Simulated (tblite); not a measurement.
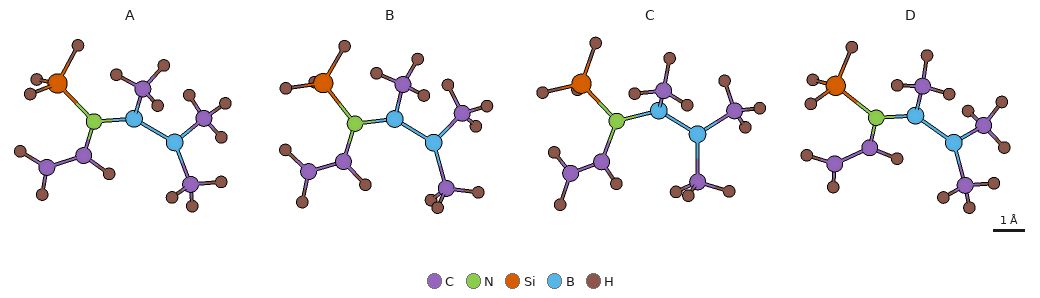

4 geometries from one relaxation of C$_{5}$H$_{15}$B$_{2}$NSi, in shuffled order. The picture is a ball-and-stick view, seen at a tilt.

Computed with GFN2-xTB geometry optimisation, gas phase (tblite 0.8.0). 

### Put them in the order of the run, from the start to the converged end.

C, B, A, D. They are steps 0, 62, 95, 211, at +102.6 kJ/mol, +20.0 kJ/mol, +6.79 kJ/mol relative to the last. The largest move after the best rigid fit is that of an H atom, 2.49 Å. By element the largest moves are H 2.49 Å, C 1.26 Å, Si 0.84 Å, B 0.33 Å, N 0.20 Å. Among the contacts that change: B–N 1.505 → 1.427 Å, N–Si 1.810 → 1.759 Å, C–N 1.446 → 1.396 Å, C–H 1.117 → 1.089 Å. Among the angles between lasting bonds that change: H–C–H 114.1° → 105.7°, B–C–H 107.2° → 114.8°, C–N–B 122.5° → 116.8°. Groups turn about B–N by about 55°, B–C by about 50°, C–N by about 45°. The energy falls by 102.6 kJ/mol in 211 geometry steps.

Cost: the GFN2-xTB geometry optimisation behind this (24 atoms in its input) took 3.6 s on one thread of Arm Neoverse N1, with a peak memory of 0.19 GiB. The host was shared, so the time is rough.
